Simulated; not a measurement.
Consider HPtS2 (slab).

Input

```
crystal:
  lattice:
    - [3.4284633561, 0.0, 0.0]
    - [-1.714231678, 2.9691363623, 0.0]
    - [0.0, 0.0, 19.8345035044]
  atoms:
    - { symbol: Pt, position: [0.0, 0.0, 0.2731226295] }
    - { symbol: S, position: [0.3333333333, 0.6666666667, 0.3445764853] }
    - { symbol: S, position: [0.3333333333, 0.6666666667, 0.2016687738] }
    - { symbol: H, position: [0.6666666667, 0.6666666667, 0.4408733247], spin: 1.0 }
basis:
  ecutwfc: 420
kpoints:
  mp_grid: { grid: [9, 9, 1] }
hamiltonian:
  xc: pbe
  pseudopotentials: { kind: paw, paw: { folder: soft_1 } }
  dispersion: d3bj
scf:
  occupations: { method: gaussian, width: 0.1 }
output:
  forces: true
  eigenvalues: true
  populations: true
  write_density: true
  write_potential: true
  elf: true
  volumetric_format: npy
magnetization:
  spin_polarized: true
efield:
  axis: 3
  dipole_correction: true
  ramp_width: 0.04
```

Run with:

```sh
dft run input.yaml --threads 1 --pin off --max-ram 3072MiB --backend cpu --events-out ev --progress --plain --runs-dir out
```

A point of a scan over the structure, not its minimum; not relaxed (largest force 1.0 eV/Å); PAW files of the earlier set (soft_1); spin-polarised.

Method: DFT PBE+D3(BJ), scalar-relativistic, plane waves, PAW.

**What can the converged valence pseudo-density, electron localisation function and spin density tell about the bonding?**

Pt–S (2.43 Å): ρ at the midpoint is about 0.61 e/Å³; the ELF peaks at about 0.85 in the valence shell of S, 0.8 Å from its nucleus, and is about 0.40 at the midpoint.
The spin density sits on H: +0.4 μB in one cell of 4 atoms, with smaller moments on other sites: S (±0.07 μB): a single local moment. The cell of the calculation (4 atoms) carries 0.6 μB of net spin moment.

**Metal or insulator at this level of theory?**

It is metallic or semimetallic at this level of theory: no gap opens.

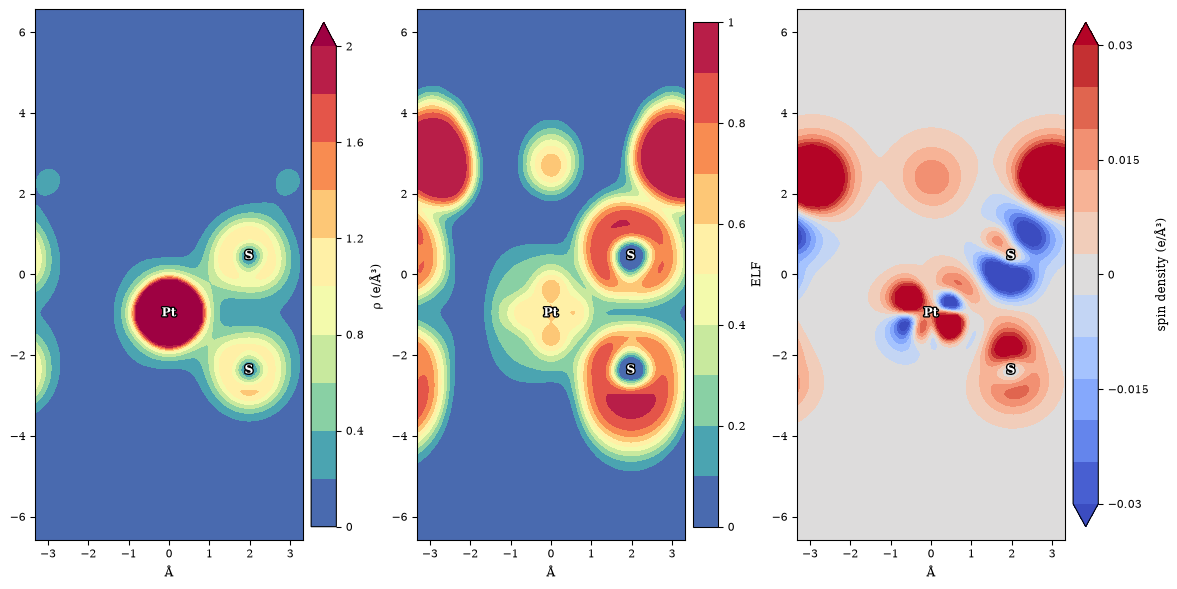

Computed valence pseudo-density, electron localisation function and spin density on the (110) plane of the calculation cell, a cut from vacuum to vacuum, in this order. 

The PBE+D3(BJ) single point behind this (4 atoms in its input) took 61 s of wall time on one thread of Arm Neoverse V2, with a peak memory of 0.54 GiB. The host was shared, so the time is rough. The program was a development build.
